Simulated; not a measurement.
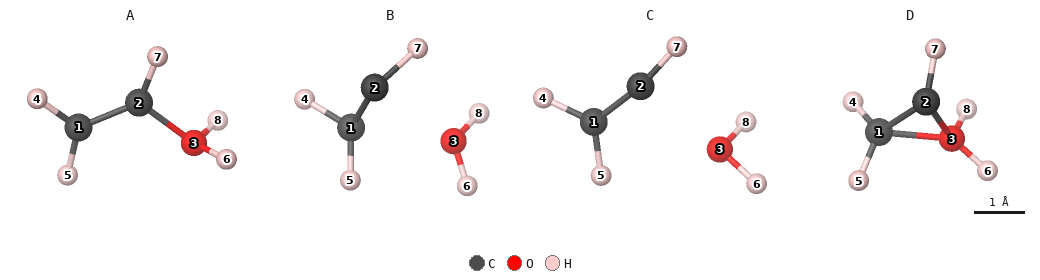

4 geometries from one relaxation of C2H5O (charge +1), in shuffled order. A ball-and-stick model, seen at a tilt.

Theory: RKS PBE-D4/def2-SVP. (force threshold 0.03 eV/Å; at most 250 steps)

Question: Order the frames from highest to lowest energy.

Answer: D, B, C, A. They are steps 0, 7, 12, 24, at +139.9 kcal/mol, +91.8 kcal/mol, +40.7 kcal/mol relative to the last. After 22 accepted moves (24 points after the start) the energy has fallen by 139.9 kcal/mol. The largest force component goes from 3.9 to 0.0095 eV/Å. The line search rejected the trial steps at points 16, 22 of the run, counted from 0. The atom that moves furthest after the best rigid fit is H4 (1.43 Å). Largest moves by element: H 1.43 Å, C 0.75 Å, O 0.47 Å. Some distances before and after: C1–O3 1.505 → 2.402 Å, C1–C2 1.453 → 1.325 Å, O3–H6 0.970 → 0.990 Å, C1–H4 1.084 → 1.102 Å. Among the angles between lasting bonds that change: C1–C2–O3 61.1° → 116.5°, C2–O3–H6 130.4° → 113.9°, H6–O3–H8 97.1° → 109.1°.

The run behind this (8 atoms in its input) took 21 s of wall time on 2 threads of Arm Neoverse V1. Launch command: `dft run in.yaml --threads 2 --pin off --events-out ev --progress --plain --max-ram 4352MiB`. The host was shared, so the time is rough. The program was a development build.
